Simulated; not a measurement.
A series of calculations on BH5SO

Part 1: Relaxation

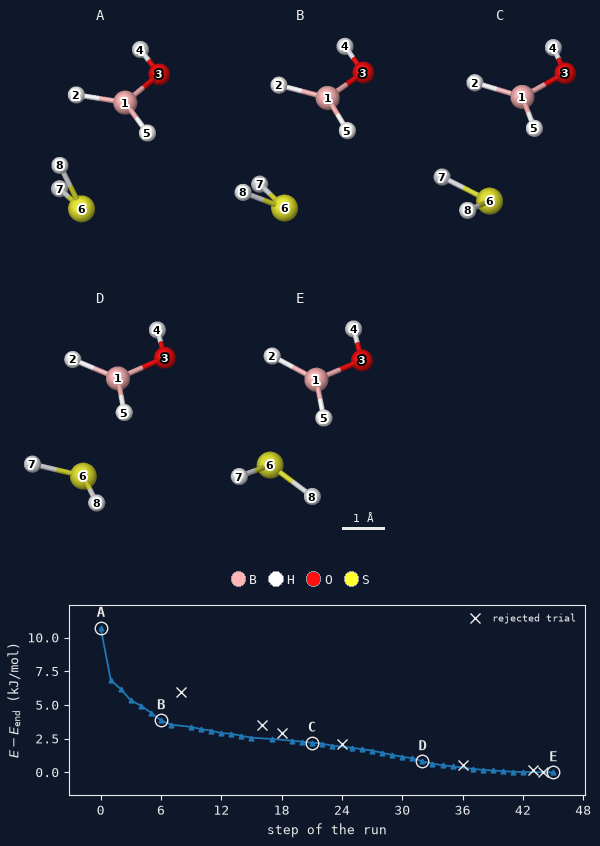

Frames of a relaxation of BH5SO, marked on the history of the run. Style: ball-and-stick. Shown from a free direction.

The run was meant to prepare an end point of a later path (reaction) calculation, from a guessed geometry; whether the relaxed structure still is that end point isn't judged here.

Computed with RKS PBE/def2-SVP. (no spin polarisation; force threshold 0.03 eV/Å; at most 50 steps)

Q: Describe the path.

A: H8 moves most after the best rigid fit: 1.96 Å. Largest moves by element: H 1.96 Å, S 0.96 Å, B 0.27 Å, O 0.15 Å. Among the contacts that change: S6–H8 1.385 → 1.361 Å, B1–H2 1.205 → 1.223 Å, B1–O3 1.357 → 1.363 Å. Among the angles between lasting bonds that change: B1–O3–H4 114.2° → 112.0°. After 38 accepted moves (45 points after the start) the energy has fallen by 10.7 kJ/mol. Largest force component: 0.57 eV/Å at the start, 0.005 eV/Å at the end. The line search rejected the trial steps at points 8, 16, 18, 24, 36, 43, 44 of the run, counted from 0. The forces were under the threshold at step 15 (counted from 0), but the run went on from there. Cost: 75 s on 1 thread of Arm Neoverse V1 (shared host), peak memory 0.13 GiB. From step 0 to 6: H8 moves most (0.77 Å), energy −6.86 kJ/mol. From step 6 to 21: H8 moves most (0.68 Å), energy −1.66 kJ/mol. From step 21 to 32: H8 moves most (0.66 Å), energy −1.38 kJ/mol. From step 32 to 45: H atoms move most (0.52 Å), energy −0.82 kJ/mol.

```json
{"step": "0", "E − E(0), kJ/mol": "0.00", "largest force component, eV/Å": "0.5723", "note": ""}
{"step": "1", "E − E(0), kJ/mol": "-3.87", "largest force component, eV/Å": "0.2883", "note": ""}
{"step": "2", "E − E(0), kJ/mol": "-4.55", "largest force component, eV/Å": "0.2894", "note": ""}
{"step": "3", "E − E(0), kJ/mol": "-5.39", "largest force component, eV/Å": "0.2690", "note": ""}
{"step": "4", "E − E(0), kJ/mol": "-5.77", "largest force component, eV/Å": "0.3351", "note": ""}
{"step": "5", "E − E(0), kJ/mol": "-6.30", "largest force component, eV/Å": "0.1714", "note": ""}
{"step": "6", "E − E(0), kJ/mol": "-6.86", "largest force component, eV/Å": "0.0891", "note": ""}
{"step": "7", "E − E(0), kJ/mol": "-7.19", "largest force component, eV/Å": "0.1264", "note": ""}
{"step": "8", "E − E(0), kJ/mol": "-4.73", "largest force component, eV/Å": "0.9314", "note": "rejected"}
{"step": "9", "E − E(0), kJ/mol": "-7.35", "largest force component, eV/Å": "0.0511", "note": ""}
{"step": "10", "E − E(0), kJ/mol": "-7.52", "largest force component, eV/Å": "0.1573", "note": ""}
{"step": "12", "E − E(0), kJ/mol": "-7.81", "largest force component, eV/Å": "0.0433", "note": ""}
{"step": "14", "E − E(0), kJ/mol": "-8.01", "largest force component, eV/Å": "0.0649", "note": ""}
{"step": "16", "E − E(0), kJ/mol": "-7.20", "largest force component, eV/Å": "0.6005", "note": "rejected"}
{"step": "17", "E − E(0), kJ/mol": "-8.24", "largest force component, eV/Å": "0.1281", "note": ""}
{"step": "19", "E − E(0), kJ/mol": "-8.37", "largest force component, eV/Å": "0.0295", "note": ""}
{"step": "21", "E − E(0), kJ/mol": "-8.53", "largest force component, eV/Å": "0.1297", "note": ""}
{"step": "23", "E − E(0), kJ/mol": "-8.74", "largest force component, eV/Å": "0.1365", "note": ""}
{"step": "25", "E − E(0), kJ/mol": "-8.90", "largest force component, eV/Å": "0.0361", "note": ""}
{"step": "27", "E − E(0), kJ/mol": "-9.11", "largest force component, eV/Å": "0.1304", "note": ""}
{"step": "28", "E − E(0), kJ/mol": "-9.28", "largest force component, eV/Å": "0.1306", "note": ""}
{"step": "30", "E − E(0), kJ/mol": "-9.57", "largest force component, eV/Å": "0.1349", "note": ""}
{"step": "32", "E − E(0), kJ/mol": "-9.90", "largest force component, eV/Å": "0.0795", "note": ""}
{"step": "34", "E − E(0), kJ/mol": "-10.19", "largest force component, eV/Å": "0.0905", "note": ""}
{"step": "36", "E − E(0), kJ/mol": "-10.19", "largest force component, eV/Å": "0.2592", "note": "rejected"}
{"step": "38", "E − E(0), kJ/mol": "-10.54", "largest force component, eV/Å": "0.0899", "note": ""}
{"step": "39", "E − E(0), kJ/mol": "-10.58", "largest force component, eV/Å": "0.1009", "note": ""}
{"step": "41", "E − E(0), kJ/mol": "-10.68", "largest force component, eV/Å": "0.0665", "note": ""}
{"step": "43", "E − E(0), kJ/mol": "-10.52", "largest force component, eV/Å": "0.2669", "note": "rejected"}
{"step": "45", "E − E(0), kJ/mol": "-10.72", "largest force component, eV/Å": "0.0050", "note": ""}
```

Part 2: Relaxation

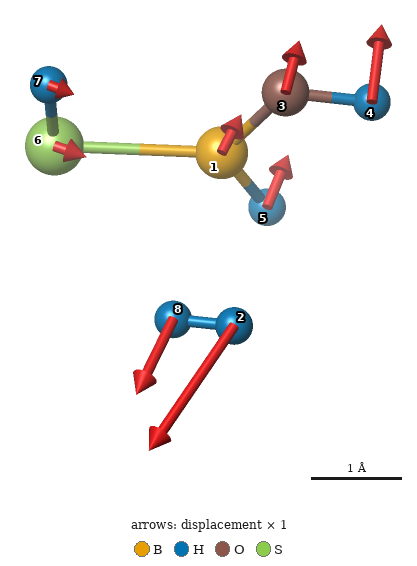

A relaxation of BH5SO. The starting structure is drawn; red arrows show the displacements, at their true length. The two geometries are superimposed by the best rigid fit.

Style: ball-and-stick. Shown at a tilt.

The run was meant to prepare an end point of a later path (reaction) calculation, from a guessed geometry; whether the relaxed structure still is that end point isn't judged here.

Theory: RKS PBE/def2-SVP.

The input:
```yaml
crystal:
  periodic: [false, false, false]
  atoms:
    - { symbol: B, position_ang: [0.081335, 0.586708, -0.165954] }
    - { symbol: H, position_ang: [-0.058807, -0.572425, 1.928943] }
    - { symbol: O, position_ang: [1.333519, 0.072254, -0.295426] }
    - { symbol: H, position_ang: [1.325887, -0.811249, -0.70585] }
    - { symbol: H, position_ang: [-0.918065, 0.034366, -0.569452] }
    - { symbol: S, position_ang: [-0.13915, 2.277829, 0.58339] }
    - { symbol: H, position_ang: [1.173224, 2.422218, 0.921507] }
    - { symbol: H, position_ang: [-0.296242, 0.103598, 2.016043] }
basis:
  gaussian: { orbitals: def2-SVP }
hamiltonian:
  xc: pbe
relax:
  f_tol: 0.03
  max_steps: 50
output:
  orbitals: {}
```

Run as
```bash
dft run input.yaml --threads 1 --pin off --max-ram 2048MiB --backend cpu --events-out ev --progress --plain --runs-dir out
```

> What happened in the run?

Over 20 accepted moves (22 points after the start) the energy falls by 24.8 kJ/mol. The largest force component goes from 1.9 to 0.019 eV/Å. The line search rejected the trial steps at points 9, 12 of the run, counted from 0. The forces were under the threshold at step 10 (counted from 0), but the run went on from there. The atom that moves furthest after the best rigid fit is H2 (1.81 Å). By element the largest moves are H 1.81 Å, O 0.67 Å, B 0.53 Å, S 0.38 Å. Among the contacts that change: B1–S6 1.863 → 1.812 Å, H2–H8 0.722 → 0.771 Å, B1–H5 1.211 → 1.218 Å. The run took 38 s on 1 thread of Arm Neoverse V1 (shared host), peak memory 0.13 GiB.

Limits of the set-up: the start holds two separate molecules, 2.3 Å apart at their closest, whose relative position is a soft coordinate and is computed without a dispersion correction.

Part 3: Path

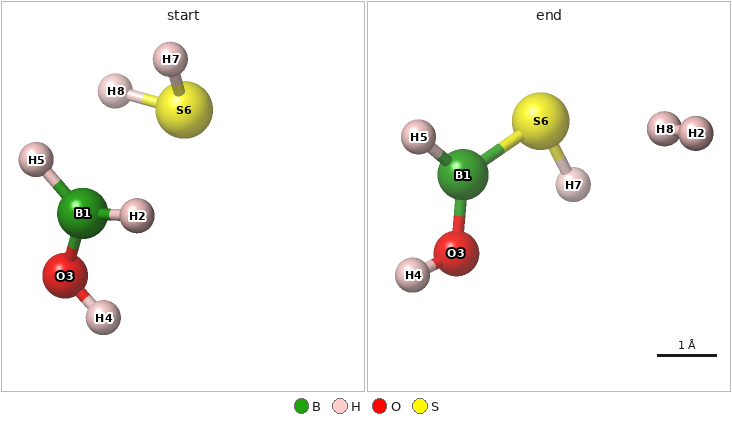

The two relaxed end points of a path for BH$_{5}$SO, made up at the start of BH$_{3}$O and H$_{2}$S. The picture is a ball-and-stick view, seen from a free direction.

All numbers below come from RKS PBE/def2-SVP.

Run with 7 movable images; climbing image; force threshold 0.03 eV/Å; iteration limit 60.

Start:
```xyz
8

B     0.2180   -0.4577    0.1616
H     0.9750   -0.9073    1.0098
O     0.6123   -0.3009   -1.1334
H     1.5570   -0.5035   -1.2548
H    -0.9649   -0.2638    0.3831
S     0.6526    2.2653    1.4108
H    -0.0705    1.6824    2.4056
H    -0.4778    2.5990    0.7305
```

End:
```xyz
8

B    -0.1436    0.3942   -0.5757
H     0.7079   -0.0254    3.8401
O     1.0505    0.2443   -1.2160
H     1.0569   -0.5345   -1.8011
H    -1.0811   -0.3672   -0.7335
S    -0.3943    1.7755    0.5704
H     0.8549    2.3060    0.4279
H     0.4505    0.3203    3.2012
```

> Predict the minimum-energy path and its barrier.

Forward barrier 0.78 eV, backward barrier 1.38 eV, with image 4 at the top; the reaction energy is −0.60 eV. Breaking: B1–H2 (1.22 → 1.34 at the top → 4.52 Å), S6–H8 (1.36 → 1.66 at the top → 3.12 Å). Forming: B1–S6 (3.03 → 2.12 at the top → 1.81 Å), H2–H8 (3.81 → 1.08 at the top → 0.77 Å). The band is converged.

Energies of the converged images:

```
image  path (Å)  E (eV)
    0      0.00   0.000
    1      1.25   0.012
    2      2.50   0.027
    3      3.74   0.075
    4      4.99   0.780
    5      6.22  -0.349
    6      7.45  -0.491
    7      8.68  -0.595
    8      9.92  -0.601
```

The geometry at the top of the path:

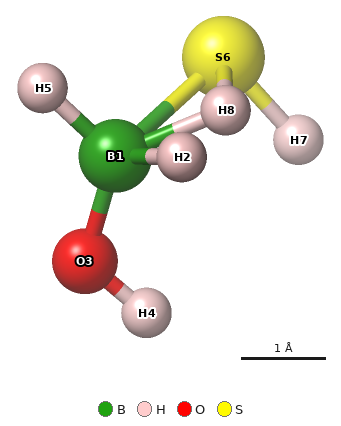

Limits of the set-up: the start holds two separate molecules, 2.9 Å apart at their closest, whose relative position is a soft coordinate and is computed without a dispersion correction.

Cost: 5.3 min on 1 thread of Arm Neoverse V1, with other jobs on the host, peak memory 0.12 GiB.
